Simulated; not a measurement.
# Calculations on CH₈OSi

Part 1: Relaxation

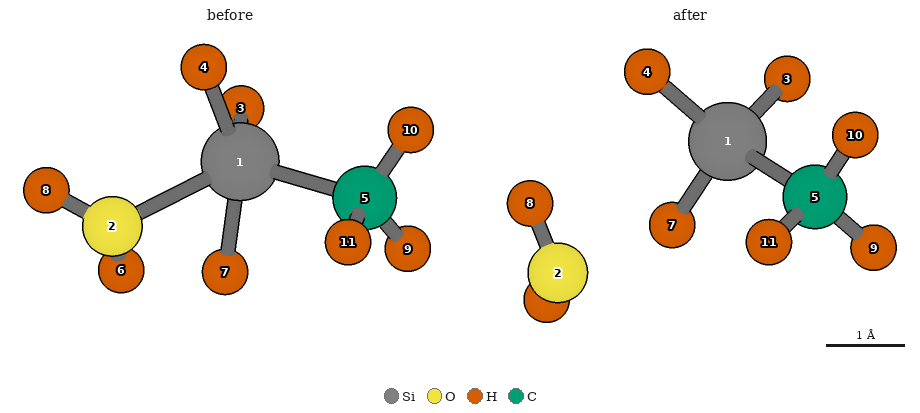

The structure of CH₈OSi (started from a transition state, displaced along its imaginary mode) before (left) and after (right) a relaxation, at one scale.

Style: ball-and-stick. Shown from a free direction.

All numbers below come from RKS PBE0-D4/def2-TZVP. (force threshold 0.005 eV/Å; at most 200 steps)

> What changed between the two?

The energy falls by 1.912 eV in 18 accepted moves (20 points after the start). The largest force component goes from 7.9 to 0.0013 eV/Å. The line search rejected the trial steps at points 8, 10 of the run, counted from 0. The forces were under the threshold at step 16 (counted from 0), but the run went on from there. H3 moves most after the best rigid fit: 1.19 Å. By element the largest moves are H 1.19 Å, O 0.93 Å, Si 0.68 Å, C 0.13 Å. Near-neighbour distances that change, for instance: Si1–O2 1.979 → 3.370 Å, Si1–H6 2.069 → 3.262 Å, Si1–H7 1.599 → 1.491 Å, O2–H6 0.857 → 0.960 Å. Bonds break, among them: Si1–O2 (1.98 → 3.37 Å). Bond angles that change, for instance: H4–Si1–H7 154.3° → 107.7°, H3–Si1–H7 90.4° → 107.4°, C5–Si1–H7 94.7° → 111.4°. Cost: 41 s on 4 threads of Intel Xeon Platinum 8259CL @ 2.50GHz, on a shared host.

Part 2: Relaxation

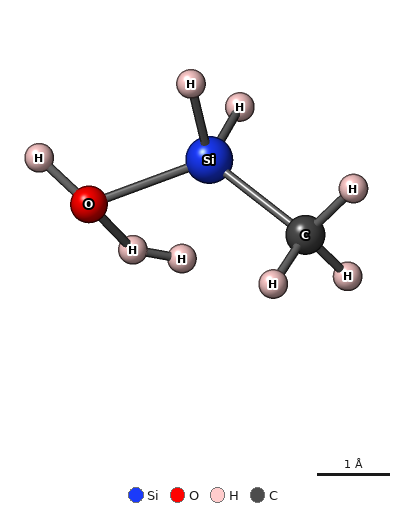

This is the input geometry for a relaxation of CH$_{8}$OSi (started from a transition state, displaced along its imaginary mode). The picture is a ball-and-stick view, seen from a free direction.

Method: RKS PBE0-D4/def2-TZVP.

Input
```yaml
crystal:
  periodic: [false, false, false]
  atoms:
    - {symbol: Si, position_ang: [-0.587643, 0.043065, 0.024649]}
    - {symbol: O, position_ang: [-0.240851, -1.437640, 1.004434]}
    - {symbol: H, position_ang: [-1.575684, -0.009851, -1.103069]}
    - {symbol: H, position_ang: [-1.354611, 0.650969, 1.118069]}
    - {symbol: C, position_ang: [0.855260, 1.205850, -0.278406]}
    - {symbol: H, position_ang: [0.156293, -1.666176, -0.294174]}
    - {symbol: H, position_ang: [0.286190, -1.324447, -0.987142]}
    - {symbol: H, position_ang: [-0.997022, -1.842910, 1.438689]}
    - {symbol: H, position_ang: [1.297983, 1.150863, -1.273621]}
    - {symbol: H, position_ang: [0.521153, 2.235138, -0.102481]}
    - {symbol: H, position_ang: [1.638932, 0.995140, 0.452952]}
basis:
  gaussian: {orbitals: def2-TZVP}
hamiltonian: {xc: pbe0, dispersion: d4}
relax: {f_tol: 0.005, max_steps: 200}
```

Command:
```bash
dft run in.yaml --threads 4 --pin off --events-out ev --progress --plain --max-ram 9574MiB
```

Question: Where does the relaxation end?

Answer: H7 moves most after the best rigid fit: 2.11 Å. By element the largest moves are H 2.11 Å, O 0.89 Å, Si 0.70 Å, C 0.28 Å. Among the contacts that change: Si1–H7 1.912 → 4.369 Å, Si1–H6 1.891 → 3.696 Å, O2–H6 1.377 → 2.589 Å, Si1–O2 1.809 → 1.653 Å. Among the angles between lasting bonds that change: O2–Si1–H4 92.0° → 110.4°, O2–Si1–H3 120.3° → 110.4°, O2–Si1–C5 116.5° → 106.8°. Over 55 geometry steps the energy falls by 40.9 kcal/mol. Largest force component: 1.9 eV/Å at the start, 0.0017 eV/Å at the end.

Final geometry:

```xyz
11

Si   -0.9786    0.4930    0.3992
O    -0.8266   -1.1535    0.3950
H    -2.1664    0.9085   -0.4019
H    -1.1840    0.9934    1.7894
C     0.5845    1.1762   -0.3282
H     1.3701   -2.2301   -0.4526
H     2.0285   -2.4769   -0.7075
H    -1.5535   -1.6698    0.7443
H     0.7273    0.8139   -1.3487
H     0.5476    2.2683   -0.3544
H     1.4511    0.8769    0.2654
```

The end point in the same view:

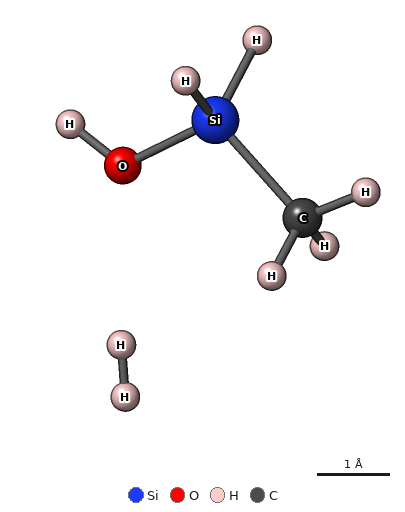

Part 3: Reaction

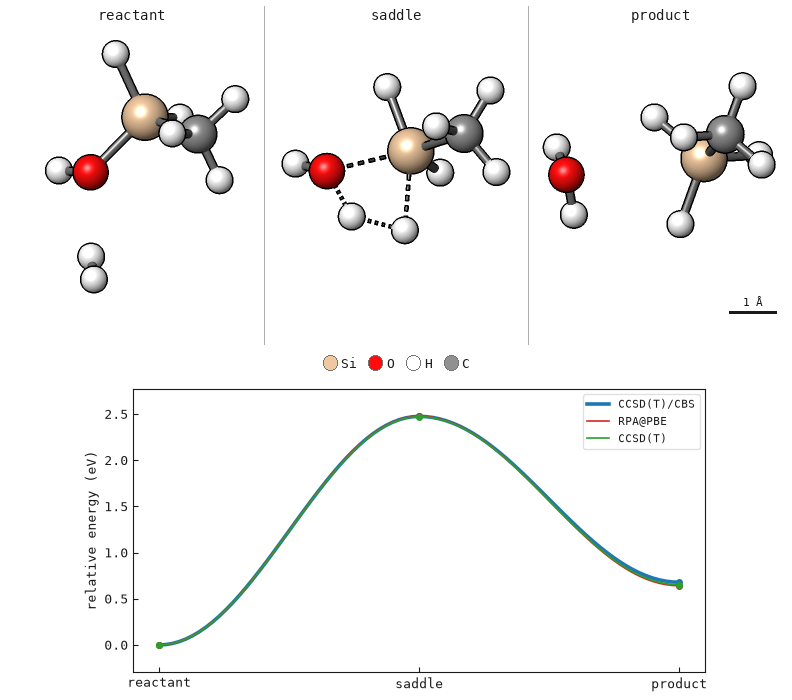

A reaction step of CH8OSi, with its energy diagram. Style: ball-and-stick. Shown at a tilt. Dashed sticks mark bonds that form or break.

Stationary points at PBE0-D4/def2-TZVP, single-point energies with CCSD(T)/CBS, RPA@PBE, CCSD(T) (def2-TZVPP where no basis is named). The energies are electronic, without zero-point or thermal terms, and both ends are the minima reached downhill from the saddle, with any fragments still in contact. CCSD(T)/CBS stands for a frozen-core estimate: MP2 correlation extrapolated from def2-TZVPP and def2-QZVPP, CCSD(T) minus MP2 from the smaller set.

Question: What happens, and what does it cost?

Answer: Counted by bonded pieces, the reactant holds CH₆OSi + H₂ and the product holds CH₆Si + H₂O. From the reactant over the saddle to the product, bonds form: H–Si (4.37 → 1.76 → 1.49 Å), H–O (2.59 → 1.11 → 0.96 Å). Bonds break: O–Si (1.65 → 1.89 → 3.37 Å), H–H (0.75 → 1.17 → 2.60 Å). The saddle has one imaginary mode, 1126i cm⁻¹. With CCSD(T)/CBS the barrier is 2.48 eV from the reactant and 1.80 eV from the product, and the product lies 0.68 eV above the reactant.

```csv
level,barrier from the reactant (eV),barrier from the product (eV),the product less the reactant (eV)
CCSD(T)/CBS,2.48,1.80,0.68
RPA@PBE,2.48,1.84,0.64
CCSD(T),2.47,1.82,0.65
```

Limits of the set-up: the start holds two separate molecules, 2.6 Å apart at their closest, whose relative position is a soft coordinate.
